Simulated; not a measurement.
# V2Br: a trial structure relaxed

The task: take a trial cell of V2Br to zero force and stress.

Method: DFT PBE, scalar-relativistic, plane waves, PAW.

**1. The system as given**

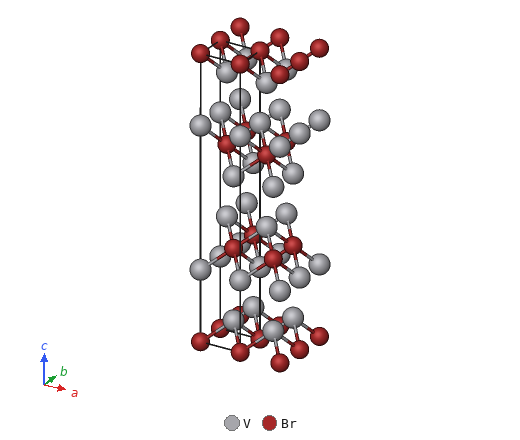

The starting structure, seen slightly off an axis (vanadium grey, bromine red). 2×2×1 cells are drawn. Atoms on the faces are drawn again on the opposite ones. The cell drawn here is the conventional one.

Structure file:

```
CELL_PARAMETERS angstrom
1.69193 0.97684 5.51711
-1.69193 0.97684 5.51711
0.00000 -1.95367 5.51711
ATOMIC_POSITIONS crystal
V 0.25000 0.25000 0.25000
V 0.75000 0.75000 0.75000
Br 0.00000 0.00000 0.00000
```

Recipe of the guess: species swapped into a database cell of MgCl2 (R-3m, No. 166), with Br on the Mg sites and V on the Cl sites. Its size is a rough estimate.

**2. A first look at the guess**

input.yaml

```yaml
crystal:
  lattice:
    - [1.69192829, 0.97683526, 5.51711463]
    - [-1.69192829, 0.97683526, 5.51711463]
    - [0.0, -1.95367051, 5.51711463]
  atoms:
    - { symbol: V, position: [0.25, 0.25, 0.25], spin: 2.0 }
    - { symbol: V, position: [0.75, 0.75, 0.75], spin: 2.0 }
    - { symbol: Br, position: [0.0, 0.0, 0.0] }
basis:
  ecutwfc: 420
kpoints:
  mp_grid: { grid: [6, 6, 6] }
hamiltonian:
  xc: pbe
scf:
  occupations: { method: gaussian, width: 0.1 }
  lower_state_search: "off"
output:
  forces: true
  stress: true
  eigenvalues: true
  populations: true
magnetization:
  spin_polarized: true
```

Started as:

```console
$ dft run input.yaml --threads 1 --pin off --max-ram 2560MiB --backend cpu --events-out ev --progress --plain --runs-dir out
```

Standard output (excerpt; [...] marks lines left out):

```text
[...]
SCF converged after 18 iterations
an eigenvalue changed by more than its tolerance at an iteration that met the thresholds in force, so the SCF went on 1 time: the last check found none over its tolerance
Magnetization: 3.2901 μB (18.1450 up, 14.8550 down)
Absolute magnetization: 3.3572 μB (∫|ρ↑−ρ↓|, with the PAW one-centre terms)
Spin contamination: 0.0270 ħ² per cell (⟨S²⟩ above its minimum at these occupations)
Per-site moments (μB) at R_I (Å): [(1.3670194383226701, 0.9864908029049393), (1.3670194383226697, 0.986490802904939), (0.00233337482997196, 0.986490802904939)]
Free energy (F): -8604.311873 eV
[...]
E sigma→0 (E₀):  -8604.298941 eV
Entropy (-TS):   -0.025864 eV (-8.621 meV/atom)
Fermi energy:    12.346300 eV
[...]
--- Forces (eV/Å), atoms counted from 1 ---
  atom   1  V     -0.00000000    -0.00000000    -2.23942569
  atom   2  V     -0.00000000     0.00000000     2.23942569
  atom   3  Br     0.00000000     0.00000000    -0.00000000
[...]
--- Stress (GPa, compression-positive) ---
        6.020309       0.000000       0.000000
        0.000000       6.020309      -0.000000
        0.000000      -0.000000      -3.315486
  P = ⅓ Tr σ = 2.9084 GPa (29.084 kbar)
--- Band table (eV; the first three rows and the last of 64) ---
  k-point 0 ↑: bands = ["-52.6629", "-52.6526", "-26.6150", "-26.5417", "-26.5417", "-26.5307", "-26.5307", "-26.5030", "-7.5099", "3.6899", "5.8694", "5.8694", "8.9379", "10.8444", "10.8444", "10.9411", "11.4340", "11.4340", "12.2919", "12.2919", "12.3658", "14.1305", "14.1305"]
[...]
--- Löwdin populations: 3 sites ---
  site symbol       q [e]    m [muB]
     0      V     12.8520     1.6697
     1      V     12.8520     1.6697
     2     Br      6.7473    -0.0347
  spilling = 0.016629 (of n_electrons = 33.000000)
```

It took 4.4 s on 1 thread of AMD EPYC 9R14 (Zen 4), shared host; peak memory 0.43 GiB.

Per atom:

```tsv
atom	moment in the atom's sphere (μB)	Löwdin electrons
V1	1.37	12.85
V2	1.37	12.85
Br3	0.00	6.75
```

The Löwdin counts miss 0.55 of the 33 electrons, which the atomic orbitals do not span, so they are no charges.

From the probe: pressure 2.9 GPa, largest force 2.24 eV/Å, gap on this mesh none (metal). A guess like this is first relaxed loosely on the coarse mesh.

**3. Coarse relaxation**

Changes to input.yaml since step 2:

```diff
@@ -25 +25,6 @@
   spin_polarized: true
+relax:
+  adjacent_minimum: "off"
+  f_tol: 0.04
+  max_steps: 70
+  cell: { stress_tol: 0.4 }
```

Started as:

```console
$ dft run input.yaml --threads 1 --pin off --max-ram 2560MiB --backend cpu --events-out ev --progress --plain --runs-dir out
```

Standard output:

```text
Warning: RAYON_NUM_THREADS=1 ignored (pool sized by the plan → 1); use --threads N
basis.fft_grid_basis auto: the FFT boxes are laid along the combinations [[1, 0, -1], [0, 1, -1], [0, 0, 1]] of the cell's own vectors, 3.384, 3.384 and 5.853 Å long. The dense box has 24×24×40 points. Along the cell's own vectors, as sized, it would have 40×40×40, 2.78 times as many. Of the 12 symmetry operations that the crystal satisfies within crystal.symmetry.tolerance (time reversal apart; of a slab, those that keep its plane) the dense box along the cell's own vectors carries 12, and the one as laid loses 8 of those. basis.fft_grid_basis: typed keeps the cell's own vectors: state it where this run's energies or levels are differenced outside the engine with another run's, or held beside a run that keeps those vectors.
Engine: dft, x86_64-unknown-linux-gnu
Pseudopotentials: kind: paw
Pseudopotential: V, paw, valence charge 13, recommended cutoff 420 eV (normal), V.paw
Pseudopotential: Br, paw, valence charge 7, recommended cutoff 420 eV (normal), Br.paw
Functional definition: PBE
  parameter kappa = 0.804
  parameter beta = 0.06672455060314922
  exchange = pbe_x(kappa = kappa, mu = beta*pi^2/3)
  correlation = pbe_c(beta = beta)
Crystal: 3 atoms, lattice volume = 54.710 Å³
Basis set: ecut = 420 eV, 1075 PW (Γ), FFT grids on a1−a3, a2−a3, a3, exchange–correlation on 48×48×80 points (8 copies of the dense FFT grid, shifted against one another)
Bands: 23, of which v1, the nominal top of the filled ones, is band 17 counted from 1 (16 counted from 0)
Symmetry: 12 space group operations
Space group: R-3m (ITA 166), of the structure as read, at distance tolerance 3.8e-5 Å
Magnetic group: BNS 166.97 (UNI 1327), of the structure as read, at distance tolerance 3.8e-5 Å
k-points: 32 of 216
Non-local potential: V, projectors of the file, l = 0: 3, l = 1: 2, l = 2: 3, l = 3: 1
Non-local potential: Br, projectors of the file, l = 0: 2, l = 1: 2, l = 2: 2
PAW form: soft (Blöchl's): semilocal exchange-correlation on the pseudo side does not see the compensation charge
PAW one-centre angular grid: V, 590 points (default); XC on 64 Gauss nodes
PAW one-centre angular grid: Br, 110 points (default); XC on 64 Gauss nodes
Initial density: superposition of atomic densities (chi_scale 0.1, normalization cell, long waves kept (reshape's long-wave potential 0.05 eV rms))
Starting moments: Σ|m| = 4 μB on 2 of 3 sites
Initial wavefunctions: pseudopotential atomic-orbital guess
Functional: x = pbe(κ = 0.804, μ = 0.2195149727645171), c = pbe(β = 0.06672455060314922)
SCF iter   1: F=—  HF=-8607.898664 eV  |F-HF|=—  |Δ(HF+E_count)|=         —  Δρ=7.52e-2 (↑7.52e-2 ↓6.11e-2)  dr2=1.77e1  dr2_m=1.08e-1  M=4.367 μB ∫|m|=4.515 μB  β_m=1.00  ethr=3.10e-3  ⟨swp⟩=5.1  Hψ=5567  notcnv=0
preconditioner: auto → Kerker (q_TF=auto, 2.508 Å⁻¹)  [metal: Δε(μ)=0.001 eV  Ē_g=5.619 eV  σ=0.100 eV  W_gap=0.01  n_scr=16 (ndim 8)  ℏωp=20.7 eV  f_vac=0.000  D(μ)=7.23/eV (n_scr^D=110)]
spin=Collinear: Kerker preconditioning applied to the charge; magnetization (m = ρ↑ − ρ↓) channel mixes plain (no charge-response kernel on spin).
SCF iter   2: F=—  HF=-8605.680175 eV  |F-HF|=—  |Δ(HF+E_count)|=    2.22e0  Δρ=3.30e-2 (↑2.38e-2 ↓3.30e-2)  dr2=5.41e0  dr2_m=7.85e-2  M=3.874 μB ∫|m|=4.023 μB  β_m=0.30  ethr=3.10e-3  ⟨swp⟩=3.0  Hψ=3321  notcnv=0  defer=53
SCF iter   3: F=—  HF=-8604.829297 eV  |F-HF|=—  |Δ(HF+E_count)|=   8.51e-1  Δρ=2.55e-2 (↑2.55e-2 ↓2.09e-2)  dr2=2.16e0  dr2_m=1.68e-1  M=3.582 μB ∫|m|=3.701 μB  β_m=0.30  ethr=3.10e-3  ⟨swp⟩=2.2  Hψ=2565  notcnv=0  defer=51
SCF iter   4: F=—  HF=-8604.334159 eV  |F-HF|=—  |Δ(HF+E_count)|=   4.95e-1  Δρ=1.40e-2 (↑1.40e-2 ↓1.13e-2)  dr2=1.21e-1  dr2_m=5.73e-2  M=3.721 μB ∫|m|=3.797 μB  β_m=0.30  ethr=3.10e-3  ⟨swp⟩=2.6  Hψ=2636  notcnv=0  defer=51
SCF iter   5: F=—  HF=-8604.312454 eV  |F-HF|=—  |Δ(HF+E_count)|=   2.17e-2  Δρ=9.71e-3 (↑9.71e-3 ↓8.82e-3)  dr2=5.62e-2  dr2_m=3.49e-2  M=3.697 μB ∫|m|=3.774 μB  β_m=0.30  ethr=3.67e-4  ⟨swp⟩=2.1  Hψ=2324  notcnv=0  defer=46
SCF iter   6: F=—  HF=-8604.297965 eV  |F-HF|=—  |Δ(HF+E_count)|=   1.45e-2  Δρ=7.10e-3 (↑4.33e-3 ↓7.10e-3)  dr2=5.39e-3  dr2_m=1.57e-2  M=3.716 μB ∫|m|=3.791 μB  β_m=1.00  ethr=1.70e-4  ⟨swp⟩=2.0  Hψ=2340  notcnv=0  defer=46
SCF iter   7: F=—  HF=-8604.306641 eV  |F-HF|=—  |Δ(HF+E_count)|=   8.68e-3  Δρ=2.00e-3 (↑1.84e-3 ↓2.00e-3)  dr2=8.26e-4  dr2_m=1.53e-3  M=3.668 μB ∫|m|=3.741 μB  β_m=0.30  ethr=1.63e-5  ⟨swp⟩=2.9  Hψ=2532  notcnv=0  defer=46
SCF iter   8: F=—  HF=-8604.307153 eV  |F-HF|=—  |Δ(HF+E_count)|=   5.12e-4  Δρ=1.93e-3 (↑1.35e-3 ↓1.93e-3)  dr2=2.49e-4  dr2_m=1.32e-3  M=3.652 μB ∫|m|=3.725 μB  β_m=0.30  ethr=2.50e-6  ⟨swp⟩=2.0  Hψ=2525  notcnv=0  defer=46
Mixer restart at iter 8: flushing history
spin-set hold released at iteration 8 (site moments contracting): the magnetisation degrees of freedom join the quasi-Newton model from the next iteration; the mixer history was flushed
SCF iter   9: F=—  HF=-8604.307573 eV  |F-HF|=—  |Δ(HF+E_count)|=   4.19e-4  Δρ=2.12e-3 (↑2.12e-3 ↓1.86e-3)  dr2=9.32e-5  dr2_m=1.98e-3  M=3.623 μB ∫|m|=3.695 μB  β_m=0.65  ethr=7.55e-7  ⟨swp⟩=2.0  Hψ=2054  notcnv=0  defer=46
SCF iter  10: F=—  HF=-8604.309405 eV  |F-HF|=—  |Δ(HF+E_count)|=   1.83e-3  Δρ=1.81e-3 (↑1.81e-3 ↓1.79e-3)  dr2=5.82e-5  dr2_m=1.61e-3  M=3.554 μB ∫|m|=3.625 μB  β_m=0.77  ethr=2.83e-7  ⟨swp⟩=2.4  Hψ=2603  notcnv=0  defer=46
SCF iter  11: F=—  HF=-8604.311137 eV  |F-HF|=—  |Δ(HF+E_count)|=   1.73e-3  Δρ=1.72e-3 (↑1.72e-3 ↓9.24e-4)  dr2=4.46e-4  dr2_m=8.51e-4  M=3.450 μB ∫|m|=3.519 μB  β_m=0.91  ethr=1.76e-7  ⟨swp⟩=2.5  Hψ=2637  notcnv=0  defer=46
SCF iter  12: F=—  HF=-8604.311753 eV  |F-HF|=—  |Δ(HF+E_count)|=   6.16e-4  Δρ=2.57e-4 (↑2.32e-4 ↓2.57e-4)  dr2=1.66e-5  dr2_m=2.56e-5  M=3.356 μB ∫|m|=3.424 μB  β_m=0.96  ethr=1.76e-7  ⟨swp⟩=2.6  Hψ=2756  notcnv=0  defer=46
SCF iter  13: F=—  HF=-8604.311824 eV  |F-HF|=—  |Δ(HF+E_count)|=   7.12e-5  Δρ=2.42e-4 (↑2.42e-4 ↓1.07e-4)  dr2=9.47e-6  dr2_m=1.46e-5  M=3.325 μB ∫|m|=3.392 μB  β_m=0.98  ethr=5.03e-8  ⟨swp⟩=2.0  Hψ=2441  notcnv=0  defer=45
SCF iter  14: F=—  HF=-8604.311862 eV  |F-HF|=—  |Δ(HF+E_count)|=   3.86e-5  Δρ=9.62e-5 (↑9.62e-5 ↓5.59e-5)  dr2=2.20e-6  dr2_m=2.40e-6  M=3.297 μB ∫|m|=3.364 μB  β_m=0.99  ethr=2.87e-8  ⟨swp⟩=2.3  Hψ=2594  notcnv=0  defer=45
SCF iter  15: F=—  HF=-8604.311872 eV  |F-HF|=—  |Δ(HF+E_count)|=   9.28e-6  Δρ=6.95e-5 (↑6.95e-5 ↓1.95e-5)  dr2=1.78e-6  dr2_m=6.52e-7  M=3.291 μB ∫|m|=3.358 μB  β_m=0.98  ethr=6.67e-9  ⟨swp⟩=2.1  Hψ=2582  notcnv=0  defer=44
SCF iter  16: F=—  HF=-8604.311873 eV  |F-HF|=—  |Δ(HF+E_count)|=   1.15e-6  Δρ=2.32e-5 (↑2.32e-5 ↓1.25e-5)  dr2=4.91e-7  dr2_m=6.98e-8  M=3.289 μB ∫|m|=3.356 μB  β_m=0.99  ethr=5.40e-9  ⟨swp⟩=2.0  Hψ=2461  notcnv=0  defer=44
iter 17 did not close the SCF: its close was put off until two iterations running show no level that it waits for move by more than its bar (scf_convergence_deferred on its scf_iter line)
SCF iter  17: F=-8604.311873 eV  HF=-8604.311873 eV  |F-HF|=2.08e-8  |Δ(HF+E_count)|=   2.07e-8  Δρ=7.46e-6 (↑7.46e-6 ↓2.14e-6)  dr2=3.37e-8  dr2_m=7.52e-9  M=3.290 μB ∫|m|=3.357 μB  β_m=1.00  ethr=3.03e-10  ⟨swp⟩=6.0  Hψ=6326  notcnv=0
iter 18 did not close the SCF: its close was put off until two iterations running show no level that it waits for move by more than its bar (scf_convergence_deferred on its scf_iter line)
SCF iter  18: F=-8604.311873 eV  HF=-8604.311873 eV  |F-HF|=1.53e-10  |Δ(HF+E_count)|=  8.26e-10  Δρ=1.43e-6 (↑1.43e-6 ↓1.18e-6)  dr2=8.92e-10  dr2_m=7.20e-10  M=3.290 μB ∫|m|=3.357 μB  β_m=1.00  ethr=1.02e-10  ⟨swp⟩=2.0  Hψ=4144  notcnv=0
SCF iter  19: F=-8604.311873 eV  HF=-8604.311873 eV  |F-HF|=2.36e-11  |Δ(HF+E_count)|=   1.45e-9  Δρ=3.53e-7 (↑2.47e-7 ↓3.53e-7)  dr2=7.74e-11  dr2_m=2.98e-11  M=3.290 μB ∫|m|=3.357 μB  ethr=2.70e-12  ⟨swp⟩=1.0  Hψ=4204  notcnv=0
SCF 1 converged in 19 iterations: F = -8604.311873 eV  dr2 = 7.74e-11
relax step   1: F+E_penalty+E_count = -8604.31187281 eV  Δ(F+E_penalty+E_count) = +0.000e0 eV  max|allowed force component| = 2.239e0 eV/Å  Δτ_max = 0.0000 Å  P = +2.908 GPa  Ω = 54.710 Å³  (19 SCF iters, dr2 threshold 1.00e-7 eV, accepted)
[... from here on, the SCF cycles and remarks between the steps are left out ...]
relax step   2: F+E_penalty+E_count = -8605.20156620 eV  Δ(F+E_penalty+E_count) = -8.897e-1 eV  max|allowed force component| = 2.390e0 eV/Å  Δτ_max = 0.1853 Å  P = -1.463 GPa  Ω = 51.588 Å³  energy of the carried Pulay correction = +7.651e-4 eV  (13 SCF iters, dr2 threshold 3.00e-7 eV, accepted)
relax step   3: F+E_penalty+E_count = -8605.95802725 eV  Δ(F+E_penalty+E_count) = -7.565e-1 eV  max|allowed force component| = 2.222e0 eV/Å  Δτ_max = 0.1960 Å  P = +3.374 GPa  Ω = 48.240 Å³  energy of the carried Pulay correction = +1.637e-3 eV  (17 SCF iters, dr2 threshold 3.00e-7 eV, accepted)
relax step   4: F+E_penalty+E_count = -8606.35187874 eV  Δ(F+E_penalty+E_count) = -3.939e-1 eV  max|allowed force component| = 5.894e-1 eV/Å  Δτ_max = 0.1962 Å  P = +11.692 GPa  Ω = 46.241 Å³  energy of the carried Pulay correction = +2.186e-3 eV  (10 SCF iters, dr2 threshold 3.00e-7 eV, accepted)
relax step   5: F+E_penalty+E_count = -8606.74768455 eV  Δ(F+E_penalty+E_count) = -3.958e-1 eV  max|allowed force component| = 1.597e-1 eV/Å  Δτ_max = 0.0123 Å  P = +3.359 GPa  Ω = 49.045 Å³  energy of the carried Pulay correction = +1.422e-3 eV  (10 SCF iters, dr2 threshold 3.00e-7 eV, accepted)
relax step   6: F+E_penalty+E_count = -8607.06623454 eV  Δ(F+E_penalty+E_count) = -3.185e-1 eV  max|allowed force component| = 1.698e-1 eV/Å  Δτ_max = 0.0248 Å  P = +1.198 GPa  Ω = 49.953 Å³  energy of the carried Pulay correction = +1.184e-3 eV  (9 SCF iters, dr2 threshold 3.00e-7 eV, accepted)
relax step   7: F+E_penalty+E_count = -8607.25741113 eV  Δ(F+E_penalty+E_count) = -1.912e-1 eV  max|allowed force component| = 8.282e-2 eV/Å  Δτ_max = 0.0024 Å  P = +0.045 GPa  Ω = 50.123 Å³  energy of the carried Pulay correction = +1.140e-3 eV  (10 SCF iters, dr2 threshold 3.00e-7 eV, accepted)
relax step   8: F+E_penalty+E_count = -8607.28851343 eV  Δ(F+E_penalty+E_count) = -3.110e-2 eV  max|allowed force component| = 2.342e-2 eV/Å  Δτ_max = 0.0113 Å  P = -0.043 GPa  Ω = 50.178 Å³  energy of the carried Pulay correction = +1.125e-3 eV  (11 SCF iters, dr2 threshold 3.00e-7 eV, accepted)
relax step   9: F+E_penalty+E_count = -8607.28803006 eV  Δ(F+E_penalty+E_count) = +4.834e-4 eV  max|allowed force component| = 2.322e-2 eV/Å  Δτ_max = 0.0000 Å  P = +0.002 GPa  Ω = 50.178 Å³  stress off target by 5.86e-2 GPa  SCF on the basis re-selected at this cell (its energy is not comparable with the rows above)  (5 SCF iters)
basis re-selected at this cell: Δ(F+E_penalty+E_count) = +4.834e-4 eV, ΔP = +0.045 GPa vs the last step (what re-selecting the basis moved, of the pressure what is left beyond the Pulay correction that the steps carried, after the strain that the cell walked since its last selection, with what the two solves' SCF thresholds leave and, on support functions, any second-order correction that the steps lacked; it is no measure of the basis error at this ecutwfc). The dense FFT grid was sized anew with the basis: this SCF ran on 24×24×45 points, the steps before it on 24×24×40, so part of this shift can come from that change (see relax.cell in the input reference). This SCF's stress stands 5.86e-2 GPa from its target on what of the cell is left free (relax.cell.stress_tol is 4.00e-1 GPa) and its largest allowed force component is 2.32e-2 eV/Å (relax.f_tol is 4.00e-2 eV/Å): within both
SCF converged after 5 iterations
Magnetization: -0.0000 μB (16.5000 up, 16.5000 down)
Absolute magnetization: 0.0000 μB (∫|ρ↑−ρ↓|, with the PAW one-centre terms)
Spin contamination: 0.0000 ħ² per cell (⟨S²⟩ above its minimum at these occupations)
Per-site moments (μB) at R_I (Å): [(-4.78862432113379e-6, 1.0137552102175138), (-4.788624321100079e-6, 1.0137552102175138), (-1.411737630539749e-7, 1.1528014391977923)]
Free energy (F): -8607.288030 eV
Harris-Foulkes:  -8607.288030 eV  (|F-HF|=5.15e-10)
Internal energy: -8607.268728 eV  (E = F + TS)
E sigma→0 (E₀):  -8607.278379 eV
Entropy (-TS):   -0.019302 eV (-6.434 meV/atom)
Fermi energy:    12.963571 eV
--- Per-component energies (eV) ---
  E_band       = -355.128608
  E_kinetic    = 805.458126
  E_local      = -2722.279919  (includes V_loc(G=0)·N_el)
  E_nonlocal   = -16.071511
  E_hartree    = 1210.378516
  E_xc         = -524.143398
  E_vxc        = -432.761142  (∫ρ·V_xc dr)
  E_paw        = -4474.212024  (= ΣΔE_a)
  E_vpaw       = -410.230695  (= ΣTr[D̂ρ^β])
  E_aug_tail   = 0.000530  (compensation charges beyond the density's cutoff)
  E_ewald      = -2886.399048
  E_smearing   = -0.019302  (= −TS)
  E_closure    = 0.000000  (closes the sum)
  Σ components = -8607.288030   (vs F -8607.288030, Δ=0.00e0)
--- Forces (eV/Å), atoms counted from 1 ---
  atom   1  V      0.00000000    -0.00000000    -0.02322163
  atom   2  V      0.00000000     0.00000000     0.02322163
  atom   3  Br    -0.00000000     0.00000000     0.00000000
  max |Σ_I F_I| component: 6.57e-32 eV/Å
--- Stress (GPa, compression-positive) ---
        0.031837       0.000000       0.000000
        0.000000       0.031837      -0.000000
        0.000000      -0.000000      -0.058594
  P = ⅓ Tr σ = 0.0017 GPa (0.017 kbar)
--- Band table (eV; the first three rows and the last of 64) ---
  k-point 0 ↑: bands = ["-50.9925", "-50.7699", "-25.0738", "-24.7731", "-24.7731", "-24.5172", "-24.5154", "-24.5154", "-4.9704", "5.7981", "8.6146", "11.0737", "11.1558", "11.1558", "12.4451", "12.4451", "13.2590", "13.2590", "14.6757", "14.6757", "14.7682", "15.6247", "15.6247"]
  k-point 1 ↑: bands = ["-50.9749", "-50.7786", "-25.0696", "-24.8593", "-24.7977", "-24.5326", "-24.5095", "-24.4846", "-4.6345", "6.1057", "8.9159", "9.6988", "10.8025", "11.3470", "12.3292", "12.5693", "12.6697", "13.4881", "14.2203", "14.6777", "14.9997", "15.4586", "15.7483"]
  k-point 2 ↑: bands = ["-50.9321", "-50.8037", "-25.0707", "-24.9930", "-24.8425", "-24.5415", "-24.5018", "-24.4725", "-3.8260", "6.4621", "6.8893", "10.1488", "10.3902", "11.7263", "11.8402", "12.6545", "12.9770", "13.6991", "14.2016", "14.9857", "15.1106", "15.2978", "15.8955"]
  k-point 31 ↓: bands = ["-50.9924", "-50.7700", "-25.0711", "-24.7731", "-24.7731", "-24.5203", "-24.5154", "-24.5154", "-4.9455", "5.1434", "10.3266", "10.6953", "11.4045", "11.4045", "12.4869", "12.4869", "12.5965", "12.5965", "15.0603", "15.2352", "15.2352", "15.4250", "15.4250"]
--- Relaxed structure (8 steps of the walk, 8 accepted, 1 SCFs on fresh bases) ---
  F+E_penalty+E_count = -8607.28803006 eV   max|allowed force component| = 2.322e-2 eV/Å   (the final SCF, on the basis selected at the relaxed cell)
  cell:  # Å, volume = 50.1784 Å³
    - [1.5615896811189116, 0.9015842245521858, 5.94008045181126]
    - [-1.5615896811189116, 0.9015842245521858, 5.94008045181126]
    - [1.068928024724812e-34, -1.8031684437210498, 5.940080452628339]
  atoms:
    - { symbol: V, position: [0.21351865861396724, 0.21351865861396724, 0.2135186586139672] }
    - { symbol: V, position: [0.786481341386033, 0.786481341386033, 0.7864813413860328] }
    - { symbol: Br, position: [-1.1878310004897748e-18, -1.187831000489775e-18, -1.1878310044945476e-18] }
--- Löwdin populations: 3 sites ---
  site symbol       q [e]    m [muB]
     0      V     12.7323    -0.0000
     1      V     12.7323    -0.0000
     2     Br      7.2124    -0.0000
  spilling = 0.009791 (of n_electrons = 33.000000)
```

It took 29 s on 1 thread of AMD EPYC 9R14 (Zen 4), shared host; peak memory 0.45 GiB.

Step by step:

```csv
step,E - E(step 1) (eV/cell),largest force component (eV/Å),pressure (GPa),volume (Å³)
1,0.0000,2.2394,2.91,54.71
2,-0.8897,2.3897,-1.46,51.59
3,-1.6462,2.2223,3.37,48.24
4,-2.0400,0.5894,11.69,46.24
5,-2.4358,0.1597,3.36,49.04
6,-2.7544,0.1698,1.20,49.95
7,-2.9455,0.0828,0.04,50.12
8,-2.9766,0.0234,-0.04,50.18
9,-2.9762,0.0232,0.00,50.18
```

Step 1 is the start. Step 9 repeats the geometry before it on a plane-wave basis chosen anew for that cell, so its energy need not be comparable with the rows above.

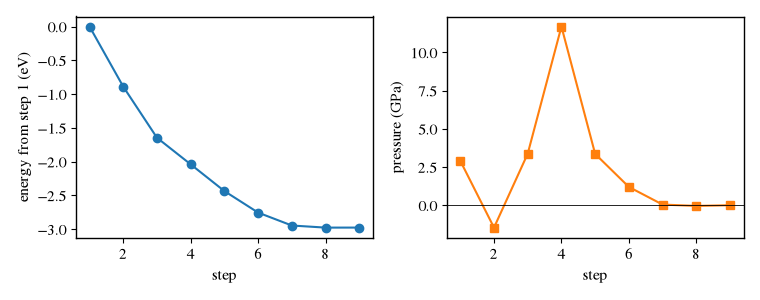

Energy and pressure along the relaxation.

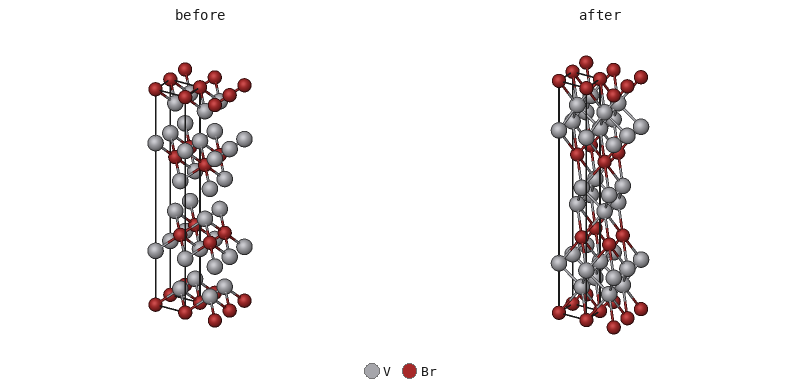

The structure before (left) and after (right) the relaxation, drawn at the same scale.

Lengths and angles in the start's conventional setting:

|  | before | after | change |
| --- | --- | --- | --- |
| a (Å) | 3.384 | 3.123 | -7.7 % |
| b (Å) | 3.384 | 3.123 | -7.7 % |
| c (Å) | 16.551 | 17.820 | +7.7 % |
| volume (Å³/atom) | 18.24 | 16.73 | -8.3 % |
| shortest distance (Å) | 2.391 | 2.458 | +2.8 % |
| space group (0.01 Å) | R-3m | R-3m | same |

Forces and stress were held to the start's 12 operations: a distortion of lower symmetry was not tested.

Per atom:

```tsv
atom	Löwdin electrons
V1	12.73
V2	12.73
Br3	7.21
```

The Löwdin counts miss 0.32 of the 33 electrons, which the atomic orbitals do not span, so they are no charges.

(Continued in part 2 of 2.)
